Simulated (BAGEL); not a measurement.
# H3PO4 (phosphoric acid): HF/STO-3G (density fitting with qzvpp-jkfit)

Aim: the energy change on altering one bond length of H3PO4 (phosphoric acid) at HF/STO-3G (density fitting with qzvpp-jkfit), from 2 runs. 

Program for the calculation: BAGEL 1.2.2.

10 further runs of the same task are left out: 8 that didn't finish, 2 set aside as unsound or not needed.

## 1. The structure to begin with

The species is H3PO4 (8 atoms), meant as a singlet with charge 0. As SMILES, `O=P(O)(O)O`. Geometry: relaxed at PBE0-D4/def2-TZVP. This is one conformer, not always the lowest.

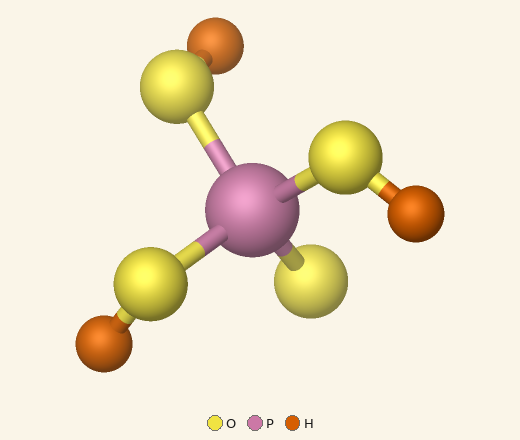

The structure, seen from a chosen angle (oxygen yellow, phosphorus pink, hydrogen orange).

## 2. The energy at HF/STO-3G (density fitting with qzvpp-jkfit)

The input, calc.json:

```json
{ "bagel": [

{
  "title": "molecule",
  "basis": "sto-3g",
  "df_basis": "qzvpp-jkfit",
  "angstrom": true,
  "geometry": [
    { "atom": "O", "xyz": [      -1.271500,       0.446400,       0.873000 ] },
    { "atom": "P", "xyz": [      -0.114800,       0.040000,       0.079100 ] },
    { "atom": "O", "xyz": [       1.241300,      -0.151600,       0.874100 ] },
    { "atom": "O", "xyz": [       0.314200,       1.029700,      -1.080300 ] },
    { "atom": "O", "xyz": [      -0.249400,      -1.338000,      -0.689400 ] },
    { "atom": "H", "xyz": [       1.312600,       0.470000,       1.605800 ] },
    { "atom": "H", "xyz": [      -0.448700,       1.471000,      -1.468000 ] },
    { "atom": "H", "xyz": [      -0.783700,      -1.967500,      -0.194200 ] }
  ]
},

{ "title": "hf" },

{ "title": "print", "file": "orbitals.molden", "orbitals": true }

]}
```

The run is started by

```console
$ BAGEL_NUM_THREADS=1 BAGEL calc.json > calc.out
```

Standard output:

```text
* using 1 threads per process

  ===============================================================
  ===============================================================

  *** Geometry ***

  { "atom" : "O", "xyz" : [     -2.402787,      0.843574,      1.649731 ] },
  { "atom" : "P", "xyz" : [     -0.216941,      0.075589,      0.149477 ] },
  { "atom" : "O", "xyz" : [      2.345717,     -0.286482,      1.651810 ] },
  { "atom" : "O", "xyz" : [      0.593752,      1.945851,     -2.041471 ] },
  { "atom" : "O", "xyz" : [     -0.471298,     -2.528454,     -1.302777 ] },
  { "atom" : "H", "xyz" : [      2.480455,      0.888171,      3.034522 ] },
  { "atom" : "H", "xyz" : [     -0.847920,      2.779787,     -2.774118 ] },
  { "atom" : "H", "xyz" : [     -1.480978,     -3.718036,     -0.366985 ] },

  Number of auxiliary basis functions:      490

  Since a DF basis is specified, we compute 2- and 3-index integrals:
    o Being stored without compression. Storage requirement is 0.004 GB

  Number of basis functions:       32
  Number of electrons      :       50

    * METHOD: MOLECULE                             0.41

  *** RHF ***

  === Nuclear Repulsion ===
   282.0302305642

      * DIIS with orbital gradients will be used.

  === RHF iteration (sto-3g) ===
      0       -633.67949889          0.02283709           0.06
      1       -633.86839173          0.00759060           0.05
      2       -633.88676739          0.00199266           0.06
      3       -633.88839074          0.00052889           0.05
      4       -633.88863390          0.00012783           0.05
      5       -633.88865188          0.00002108           0.05
      6       -633.88865227          0.00000373           0.04
      7       -633.88865229          0.00000077           0.05
      8       -633.88865229          0.00000014           0.05
      9       -633.88865229          0.00000004           0.05
     10       -633.88865229          0.00000001           0.06
     11       -633.88865229          0.00000000           0.06
    * SCF iteration converged.

    * Permanent dipole moment:
           (    0.067798,    -0.025250,    -0.045290) a.u.

    * METHOD: HF                                   0.83

    * METHOD: PRINT                                0.00

  ===============================================================
```

Wall time 1.9 s (1 thread of Intel Xeon at 2.50GHz (Skylake/Cascade Lake), shared host); peak memory 0.08 GiB.

## 3. The distorted shape at the same level

calc.json, as its differences from that of step 2:

```diff
@@ -8,3 +8,3 @@
   "geometry": [
-    { "atom": "O", "xyz": [      -1.271500,       0.446400,       0.873000 ] },
+    { "atom": "O", "xyz": [      -2.659579,       0.934094,       1.825707 ] },
     { "atom": "P", "xyz": [      -0.114800,       0.040000,       0.079100 ] },
```

The run is started by

```console
$ BAGEL_NUM_THREADS=1 BAGEL calc.json > calc.out
```

Standard output:

```text
* using 1 threads per process

  ===============================================================
  ===============================================================

  *** Geometry ***

  { "atom" : "O", "xyz" : [     -5.025876,      1.765182,      3.450086 ] },
  { "atom" : "P", "xyz" : [     -0.216941,      0.075589,      0.149477 ] },
  { "atom" : "O", "xyz" : [      2.345717,     -0.286482,      1.651810 ] },
  { "atom" : "O", "xyz" : [      0.593752,      1.945851,     -2.041471 ] },
  { "atom" : "O", "xyz" : [     -0.471298,     -2.528454,     -1.302777 ] },
  { "atom" : "H", "xyz" : [      2.480455,      0.888171,      3.034522 ] },
  { "atom" : "H", "xyz" : [     -0.847920,      2.779787,     -2.774118 ] },
  { "atom" : "H", "xyz" : [     -1.480978,     -3.718036,     -0.366985 ] },

  Number of auxiliary basis functions:      490

  Since a DF basis is specified, we compute 2- and 3-index integrals:
    o Being stored without compression. Storage requirement is 0.004 GB

  Number of basis functions:       32
  Number of electrons      :       50

    * METHOD: MOLECULE                             0.42

  *** RHF ***

  === Nuclear Repulsion ===
   241.8476338052

      * DIIS with orbital gradients will be used.

  === RHF iteration (sto-3g) ===
      0       -632.25372526          0.02213273           0.07
      1       -625.04329370          0.03735939           0.06
      2       -632.71054902          0.03633558           0.05
      3       -632.32505958          0.02207738           0.04
      4       -633.79122734          0.00300142           0.06
      5       -633.79497696          0.00180822           0.07
      6       -633.79654886          0.00085385           0.06
      7       -633.79677100          0.00048752           0.06
      8       -633.79686966          0.00004073           0.10
      9       -633.79687073          0.00000613           0.05
     10       -633.79687076          0.00000198           0.05
     11       -633.79687077          0.00000023           0.05
     12       -633.79687077          0.00000009           0.08
     13       -633.79687077          0.00000007           0.11
     14       -633.79687077          0.00000007           0.08
     15       -633.79687077          0.00000007           0.07
     16       -633.79687077          0.00000007           0.07
     17       -633.79687077          0.00000006           0.08
     18       -633.79687077          0.00000002           0.07
     19       -633.79687077          0.00000000           0.06
    * SCF iteration converged.

    * Permanent dipole moment:
           (    0.979034,    -0.343626,    -0.670697) a.u.

    * METHOD: HF                                   1.59

    * METHOD: PRINT                                0.00

  ===============================================================
```

Wall time 2.6 s (1 thread of Intel Xeon at 2.50GHz (Skylake/Cascade Lake), shared host); peak memory 0.08 GiB.

## 4. What came out

Level: HF/STO-3G (density fitting with qzvpp-jkfit).

| quantity | value |
| --- | --- |
| first shape: total energy | -633.88865 Eh |
| first shape: dipole moment | 0.22 D |
| first shape: HOMO energy | -7.80 eV |
| first shape: LUMO energy | 11.96 eV |
| first shape: HOMO–LUMO gap | 19.76 eV |
| distorted shape: total energy | -633.79687 Eh |
| distorted shape: dipole moment | 3.14 D |
| distorted shape: HOMO energy | -6.12 eV |
| distorted shape: LUMO energy | 6.12 eV |
| distorted shape: HOMO–LUMO gap | 12.25 eV |
| energy change with the O1–P2 bond stretched from 1.461 to 3.213 Å | 2.498 eV |

**Reading.** With the O1–P2 bond stretched from 1.461 to 3.213 Å the energy rises by 2.50 eV (241 kJ/mol). The first shape isn't relaxed at this level, so the change isn't measured from a minimum. A restricted reference can't describe the breaking bond well at this length. The minimal basis adds a large error of its own.
